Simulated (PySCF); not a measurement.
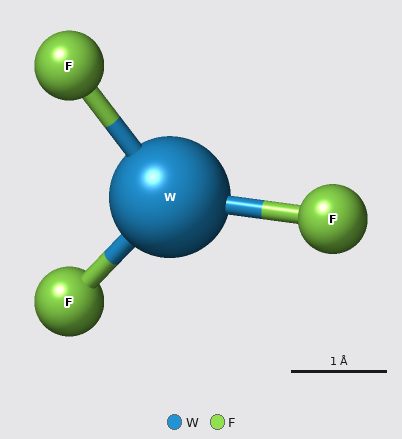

*The structure as given in the input (ball-and-stick view, seen at a tilt). Sticks mark near contacts.*

# Frequency calculation, with input and output: WF₃ (charge +1)

The run: frequency calculation of WF₃, charge +1, multiplicity 3. Method and program: UKS-based PBE0, W def2-TZVP with ECP60, F def2-TZVP; non-relativistic Hamiltonian with a scalar-relativistic core potential; density fitting (PySCF 2.14.0).

### Input
```python
from pyscf import gto, scf, dft
mol = gto.M(atom='''
W      0.028677     0.000000    -0.016517
F     -0.213462    -0.000000     1.764953
F      1.569592     0.000000    -0.904060
F     -1.633791    -0.000000    -0.700965''',
    basis={'W': 'def2-TZVP', 'F': 'def2-TZVP'},
    ecp={'W': 'def2-TZVP'},
    charge=1, spin=2)
mf = dft.UKS(mol, xc='PBE0')
mf.grids.atom_grid = (75, 302)
aux = {'W': 'def2-universal-JKFIT', 'F': 'def2-universal-JKFIT'}
mf = mf.density_fit(auxbasis=aux)
mf.conv_tol = 1e-09
mf.diis_space = 10
mf.max_cycle = 60
mf.verbose = 4
mf.kernel()
```

The script is an equivalent of the set-up of the self-consistent field. The run itself was carried out by a driver, which started from the orbitals of the step before it where there was one and computed the further properties.

Run on 4 threads of Intel Xeon (Sapphire Rapids), 16 GiB of memory available, shared host.

Launched with:
```bash
OMP_NUM_THREADS=4 python axn.py task.json out
```

### What the program printed
```
init E= -366.23994032278
  alpha nocc = 21  HOMO = -0.530417764113277  LUMO = -0.352189978999523
  beta  nocc = 19  HOMO = -0.713454243281424  LUMO = -0.384948448072073
  HOMO = -0.530417764113  LUMO = -0.384948448072  gap/eV = 3.95842
cycle= 1 E= -366.239940322777  delta_E= 2.61e-12  |g|= 4.93e-06  |ddm|= 3.27e-06
  alpha nocc = 21  HOMO = -0.530417944125187  LUMO = -0.352190350206143
  beta  nocc = 19  HOMO = -0.713452416526304  LUMO = -0.384949025187648
  HOMO = -0.530417944125  LUMO = -0.384949025188  gap/eV = 3.95841
Extra cycle  E= -366.239940322743  delta_E= 3.47e-11  |g|= 1.08e-05  |ddm|= 7.09e-06
converged SCF energy = -366.239940322743  <S^2> = 2.0057978  2S+1 = 3.0038627
```

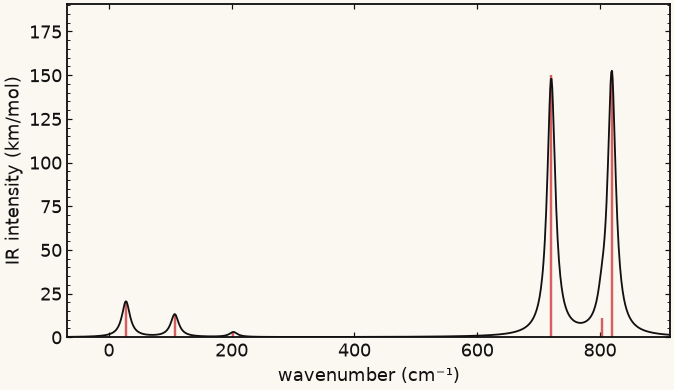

*Harmonic infrared spectrum, unscaled: sticks (degenerate modes added up, dark ones marked on the axis) with a Lorentzian envelope of 16 cm⁻¹ full width, scaled to the tallest stick.*

6 modes from 28 to 819 cm⁻¹, none imaginary. The strongest line is at 819 cm⁻¹ (153 km/mol). All modes, in cm⁻¹ (km/mol): 28 (21), 107 (13.2), 203 (2.9), 721 (150), 803 (10.8), 819 (153).

### Summary

```tsv
quantity	value
outcome	converged
total energy	−366.239940 hartree
⟨S²⟩	2.006
zero-point energy	0.006106 hartree
wavenumbers, lowest and highest	28 and 819 cm⁻¹
wall time	1.8 min (CPU time 6.5 min)
peak memory	1.5 GiB
```
